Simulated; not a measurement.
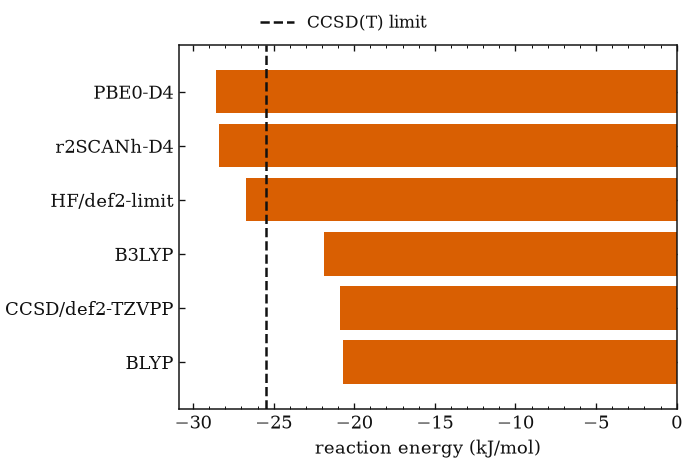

Electronic reaction energy of ZrHOF₃ ([OH][Zr]([F])([F])[F]) + HCl (Cl) → ZrClF₃ ([F][Zr]([F])([F])[Cl]) + H₂O (O) (SMILES in brackets) at several levels (functionals in def2-TZVPP unless a basis is named), isolated molecules at PBE0-D4 triple-zeta geometries, minima by their frequencies, no zero-point or thermal terms. The line is frozen-core CCSD(T) at the basis limit (MP2 extrapolated from triple and quadruple zeta, plus CCSD(T) less MP2 in a smaller set). No dispersion term is added to B3LYP and BLYP. The distance of CCSD/def2-TZVPP to the limit includes basis error. Core potentials past Kr.

Q: Which level comes closest to the line (CCSD(T) limit), and which misses most?

A: Closest HF/def2-limit (−26.7 kJ/mol), against −25.5 kJ/mol; farthest BLYP (−20.7 kJ/mol).

Q: What do zero-point energy and temperature add?

A: Zero-point change 9.6 kJ/mol; at 298.15 K and 1 bar the CCSD(T) limit plus thermal terms gives an enthalpy of reaction of −16.5 and a free energy of −16.1 kJ/mol (harmonic PBE0-D4 modes, ideal gas).

Note: outer-core shells are correlated without core-valence functions, which makes the correlated values less sure.
